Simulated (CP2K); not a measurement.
# PBE/DZVP-MOLOPT-SR-GTH (core potential) run of CF+ (SMILES [C+]F)

Aim: the vertical ionisation energy of CF+ at PBE/DZVP-MOLOPT-SR-GTH (core potential), from 2 runs. 

The calculation is run with CP2K 2026.2.

5 further runs of the same task are left out: 2 that didn't finish, 3 set aside as unsound or not needed.

**1. The structure to begin with**

The species is CF+ (2 atoms), meant as a singlet with charge +1. SMILES: `[C+]F`. The coordinates come from a PBE0-D4/def2-TZVP relaxation.

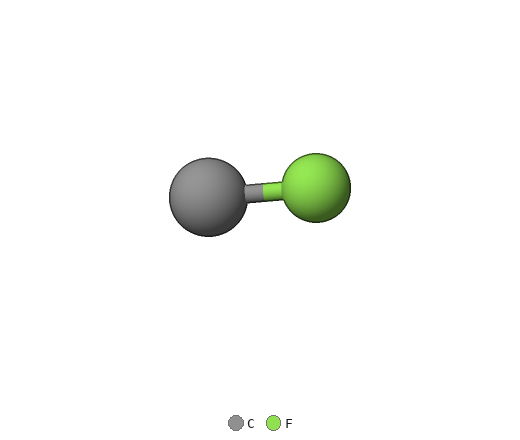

Viewed from a chosen angle; carbon grey, fluorine green.

**2. The energy at PBE/DZVP-MOLOPT-SR-GTH (core potential)**

molecule.xyz

```xyz
2

C      0.492270    -0.160830     0.253170
F     -0.492270     0.160830    -0.253170
```

calc.inp

```
&global
   project_name calc
   run_type ENERGY
   print_level MEDIUM
&end

&force_eval
   method QUICKSTEP
   &dft
      basis_set_file_name BASIS_MOLOPT
      potential_file_name GTH_POTENTIALS
      charge 1
      &qs
         method GPW
         eps_default 1.0E-10
      &end
      &mgrid
         cutoff 400
         rel_cutoff 50
         ngrids 4
      &end
      &poisson
         periodic NONE
         poisson_solver MULTIPOLE
      &end
      &scf
         scf_guess ATOMIC
         eps_scf 1.0E-06
         max_scf 100
         added_mos 3
         &diagonalization
            algorithm STANDARD
         &end
         &mixing
            method BROYDEN_MIXING
            alpha 0.4
            nbuffer 4
         &end
      &end
      &xc
         &xc_functional PBE
         &end
      &end
      &print
         &moments
            periodic F
            reference COM
            max_moment 1
         &end
         &mo ON
            energies T
            occupation_numbers T
            ndigits 6
            &each
               qs_scf 0
            &end
            add_last NUMERIC
         &end
         &hirshfeld OFF
         &end
      &end
   &end
   &subsys
      &cell
         abc 8 7.3 7.5
         periodic NONE
      &end
      &topology
         coord_file_name molecule.xyz
         coord_file_format XYZ
         &center_coordinates
         &end
      &end
      &kind C
         basis_set DZVP-MOLOPT-SR-GTH-q4
         potential GTH-PBE-q4
      &end
      &kind F
         basis_set DZVP-MOLOPT-SR-GTH-q7
         potential GTH-PBE-q7
      &end
   &end
&end
```

The run is started by

```bash
$ OMP_NUM_THREADS=1 cp2k.psmp -i calc.inp -o calc.out
```

The log of the run:

```text
CP2K| version string:                                       CP2K version 2026.2
[...]
 GLOBAL| Method name                                                        CP2K
[...]
 GLOBAL| Run type                                                         ENERGY
[...]
 DFT| Spin restricted Kohn-Sham (RKS) calculation                            RKS
 DFT| Multiplicity                                                             1
[...]
 DFT| Charge                                                                   1
[...]
 FUNCTIONAL| PBE:
 QS| Method:                                                                 GPW
[...]
 QS| Density cutoff [a.u.]:                                                200.0
[...]
 QS| Relative density cutoff [a.u.]:                                        25.0
[...]
                             - Atoms:                                          2
[...]
                             - Spherical basis functions:                     26
[...]
 Number of electrons:                                                         10
[...]
     1 NoMix/Diag. 0.40E+00    0.9     0.42453442       -28.8577757325 -2.89E+01
[...]
    14 Broy./Diag. 0.40E+00    1.1     0.00000064       -29.3999468619 -9.67E-06
  *** SCF run converged in    14 steps ***
[...]
  Overlap energy of the core charge distribution:               0.00000070905048
  Self energy of the core charge distribution:                -77.64744064912806
  Core Hamiltonian energy:                                     21.40685836644996
  Hartree energy:                                              32.73097151052927
  Exchange-correlation energy:                                 -5.89033679877191
  Total energy:                                               -29.39994686187025
[...]
                     Mulliken Population Analysis
 #  Atom  Element  Kind  Atomic population                           Net charge
       1     C        1          3.208905                              0.791095
       2     F        2          6.791095                              0.208905
 # Total charge                             10.000000                  1.000000
[...]
  Dipole moment [Debye]
    X=  0.7611854E+00 Y= -0.2466441E+00 Z=  0.3898761E+00  Total=      0.8900786
 ENERGY| Total FORCE_EVAL ( QS ) energy [hartree]            -29.399946861870248
[...]
```

Run time: 17 s. Hardware: 1 thread of Intel Xeon at 2.70GHz, shared host; peak memory 0.65 GiB.

**3. Doublet [CF]2+**

gas.inp

```
&GLOBAL
   PROJECT_NAME gas
   RUN_TYPE ENERGY
   PRINT_LEVEL MEDIUM
&END

&FORCE_EVAL
   METHOD QS
   &DFT
      BASIS_SET_FILE_NAME BASIS_MOLOPT
      POTENTIAL_FILE_NAME GTH_POTENTIALS
      CHARGE 2
      MULTIPLICITY 2
      UKS T
      &QS
         METHOD GPW
         EPS_DEFAULT 1.0E-10
      &END
      &MGRID
         CUTOFF 400
         REL_CUTOFF 50
         NGRIDS 4
      &END
      &POISSON
         PERIODIC NONE
         POISSON_SOLVER MULTIPOLE
      &END
      &SCF
         SCF_GUESS ATOMIC
         EPS_SCF 1.0E-05
         MAX_SCF 40
         &OT ON
            MINIMIZER DIIS
            PRECONDITIONER FULL_ALL
         &END
         &OUTER_SCF
            EPS_SCF 1.0E-05
            MAX_SCF 2
         &END
      &END
      &XC
         &XC_FUNCTIONAL PBE
         &END
      &END
      &PRINT
         &MOMENTS
            PERIODIC F
            REFERENCE COM
            MAX_MOMENT 1
         &END
         &MO_CUBES
            NLUMO 2
            NHOMO -1
            WRITE_CUBE F
         &END
         &HIRSHFELD OFF
         &END
      &END
   &END
   &SUBSYS
      &CELL
         ABC [angstrom] 8 7.3 7.5
         PERIODIC NONE
      &END
      &COORD
         UNIT bohr
         C      0.9302555    -0.3039247     0.4784220
         F     -0.9302555     0.3039247    -0.4784220
      &END
      &TOPOLOGY
         &CENTER_COORDINATES
         &END
      &END
      &KIND C
         BASIS_SET DZVP-MOLOPT-SR-GTH-q4
         POTENTIAL GTH-PBE-q4
      &END
      &KIND F
         BASIS_SET DZVP-MOLOPT-SR-GTH-q7
         POTENTIAL GTH-PBE-q7
      &END
   &END
&END
```

The run is started by

```bash
$ OMP_NUM_THREADS=1 cp2k.psmp -i gas.inp > gas.out 2>&1
```

The log of the run:

```text
CP2K| version string:                                       CP2K version 2026.2
[...]
 GLOBAL| Method name                                                        CP2K
[...]
 GLOBAL| Run type                                                         ENERGY
[...]
 DFT| Spin unrestricted (spin-polarized) Kohn-Sham calculation               UKS
 DFT| Multiplicity                                                             2
[...]
 DFT| Charge                                                                   2
[...]
 FUNCTIONAL| PBE:
 QS| Method:                                                                 GPW
[...]
 QS| Density cutoff [a.u.]:                                                200.0
[...]
 QS| Relative density cutoff [a.u.]:                                        25.0
[...]
                             - Atoms:                                          2
[...]
                             - Spherical basis functions:                     26
[...]
 Number of electrons:                                                          5
[...]
     1 OT DIIS     0.15E+00    1.7     0.44031173       -25.7492419873 -2.57E+01
[...]
    26 OT DIIS     0.15E+00    1.9     0.00000883       -28.4699291224 -8.28E-09
  *** SCF run converged in    26 steps ***
[...]
  Overlap energy of the core charge distribution:               0.00000070904962
  Self energy of the core charge distribution:                -77.64744064912806
  Core Hamiltonian energy:                                     20.56651169207078
  Hartree energy:                                              34.09181161091387
  Exchange-correlation energy:                                 -5.48081248529685
  Total energy:                                               -28.46992912239065
[...]
                     Mulliken Population Analysis
 #  Atom  Element  Kind  Atomic population (alpha,beta) Net charge  Spin moment
       1     C        1         1.867353     0.788003     1.344645     1.079350
       2     F        2         3.132647     3.211997     0.655355    -0.079350
 # Total charge and spin        5.000000     4.000000     2.000000     1.000000
[...]
  Dipole moment [Debye]
    X=  0.3486717E+01 Y= -0.1139360E+01 Z=  0.1793711E+01  Total=      4.0832265
[...]
 HOMO - LUMO gap [eV] :    6.889982
 ENERGY| Total FORCE_EVAL ( QS ) energy [hartree]            -28.469929122390649
[...]
```

Run time: 51 s. Hardware: 1 thread of Intel Xeon at 2.70GHz, shared host; peak memory 0.58 GiB.

**4. Outcome**

At PBE/DZVP-MOLOPT-SR-GTH (core potential):

| quantity | value |
| --- | --- |
| singlet CF+: total energy | -29.39995 Eh |
| singlet CF+: HOMO energy | -19.74 eV |
| singlet CF+: LUMO energy | -13.70 eV |
| singlet CF+: HOMO–LUMO gap | 6.04 eV |
| doublet [CF]2+: total energy | -28.46993 Eh |
| doublet [CF]2+: HOMO energy (highest over α and β) | -35.10 eV |
| doublet [CF]2+: LUMO energy (lowest over α and β) | -29.71 eV |
| doublet [CF]2+: ⟨S²⟩ | 0.767 |
| vertical ionisation energy (to the doublet dication) | 25.307 eV |

What this shows: Removing an electron at fixed nuclei costs 25.31 eV (2442 kJ/mol). The negative HOMO energy of the first species, 19.74 eV, lies 5.57 eV below that difference.
